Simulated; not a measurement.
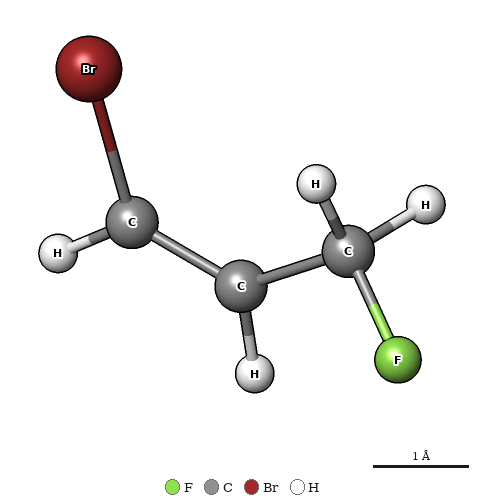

This is the input geometry for a relaxation of C3H4BrF. Style: ball-and-stick. Shown from a free direction.

The start comes from PBE-D4/def2-SVP.

These are results of RKS PBE0-D4/def2-TZVP, not measurements.

Input file:
```yaml
crystal:
  periodic: [false, false, false]
  atoms:
    - {symbol: F, position_ang: [-0.948844, 0.642433, -1.945802]}
    - {symbol: C, position_ang: [-0.594528, 0.781921, -0.610489]}
    - {symbol: C, position_ang: [-0.214816, -0.547081, -0.038622]}
    - {symbol: C, position_ang: [0.772168, -0.809563, 0.833181]}
    - {symbol: Br, position_ang: [1.947341, 0.499166, 1.546422]}
    - {symbol: H, position_ang: [0.243562, 1.507642, -0.520979]}
    - {symbol: H, position_ang: [-1.470945, 1.200478, -0.059882]}
    - {symbol: H, position_ang: [-0.836915, -1.401341, -0.359198]}
    - {symbol: H, position_ang: [0.976877, -1.816155, 1.224369]}
basis:
  gaussian: {orbitals: def2-TZVP}
hamiltonian: {xc: pbe0, dispersion: d4}
relax: {f_tol: 0.005, max_steps: 150}
```

### Predict the outcome.

The largest move after the best rigid fit is that of Br5, 0.051 Å. Largest moves by element: Br 0.051 Å, H 0.049 Å, F 0.046 Å, C 0.022 Å. Among the contacts that change: C3–C4 1.343 → 1.322 Å, C2–H7 1.116 → 1.096 Å, C2–H6 1.112 → 1.092 Å, C4–H9 1.099 → 1.081 Å. Over 10 accepted moves (11 points after the start) the energy falls by 1.09 kcal/mol. Largest force component: 0.58 eV/Å at the start, 0.003 eV/Å at the end. The line search rejected the trial step at point 10 of the run, counted from 0.

Final geometry:

```xyz
9

F    -0.9773    0.6328   -1.9107
C    -0.5816    0.7763   -0.5935
C    -0.2083   -0.5502   -0.0390
C     0.7574   -0.8048    0.8268
Br    1.8968    0.5051    1.5540
H     0.2551    1.4778   -0.5565
H    -1.4258    1.2050   -0.0409
H    -0.8104   -1.3897   -0.3775
H     0.9679   -1.7946    1.2062
```

The end point in the same view:

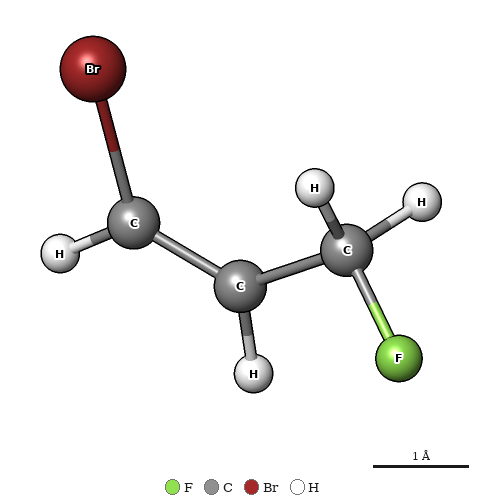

Run time: a run of the PBE0-D4/def2-TZVP relaxation behind this (9 atoms in its input) needed 43 s of wall time on 4 threads of Arm Neoverse V2. Command: `dft run in.yaml --threads 4 --pin off --events-out ev --progress --plain --max-ram 10444MiB`. The host was shared, so the time is rough. The program was a development build.
